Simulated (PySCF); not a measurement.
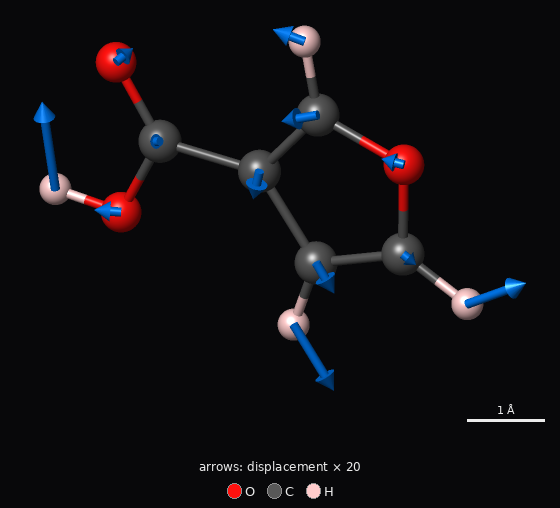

This is a relaxation of C$_{5}$H$_{4}$O$_{3}$. The starting structure is drawn; blue arrows show the displacements, magnified 20 times. The two geometries are superimposed by the best rigid fit.

The picture is a ball-and-stick view, seen at a tilt.

The start comes from GFN2-xTB.

Level of theory: PBE0-D3(BJ)/def2-SVP geometry optimisation, gas phase (PySCF). 

### Which element moves most?

Hydrogen: up to 0.067 Å, against 0.027 Å for carbon.

### What happened in the run?

Over 7 geometry steps the energy falls by 3.63 kJ/mol. Largest force component: 0.56 eV/Å at the start, 0.0096 eV/Å at the end. The atom that moves furthest after the best rigid fit is an H atom (0.067 Å). By element the largest moves are H 0.067 Å, C 0.027 Å, O 0.018 Å. Among the contacts that change: C–H 1.072 → 1.087 Å, C–C 1.426 → 1.434 Å, C–O 1.348 → 1.355 Å, C–O 1.330 → 1.336 Å. Bond angles that change, for instance: C–O–H 109.7° → 106.1°.

Time and hardware: the PBE0-D3(BJ)/def2-SVP geometry optimisation behind this (12 atoms in its input) took 53 s of wall time on one thread (processor not recorded).
